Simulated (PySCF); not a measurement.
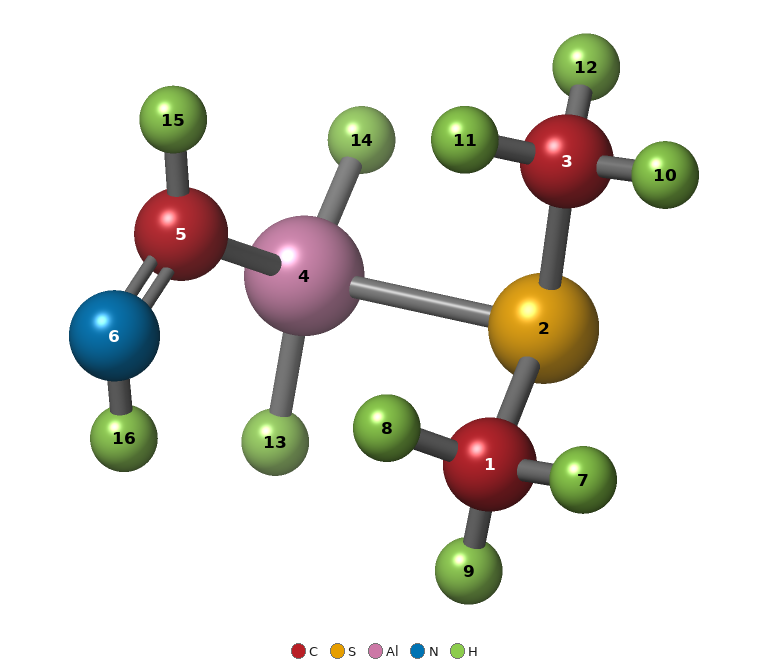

Numbered structure. The geometry was computed by an optimisation with PBE0-D3(BJ)/def2-SVP. No frequency run is at hand to confirm it as a minimum.

What are the angles C1–S2–C3, S2–C1–H8, S2–C1–H9, S2–C3–H11, S2–C3–H12, S2–Al4–H13, S2–Al4–H14, C3–S2–Al4, Al4–C5–N6, C5–Al4–H13, C5–N6–H16, N6–C5–H15?

| angle | degrees |
| --- | --- |
| C1–S2–C3 | 101.0 |
| S2–C1–H8 | 110.5 |
| S2–C1–H9 | 106.6 |
| S2–C3–H11 | 110.7 |
| S2–C3–H12 | 106.9 |
| S2–Al4–H13 | 97.8 |
| S2–Al4–H14 | 98.2 |
| C3–S2–Al4 | 102.2 |
| Al4–C5–N6 | 124.1 |
| C5–Al4–H13 | 112.1 |
| C5–N6–H16 | 109.6 |
| N6–C5–H15 | 113.3 |

The PBE0-D3(BJ)/def2-SVP geometry optimisation behind this (16 atoms in its input) needed 96 s on one thread of Arm Neoverse V1, with a peak memory of 0.57 GiB. The host was shared, so the time is rough.
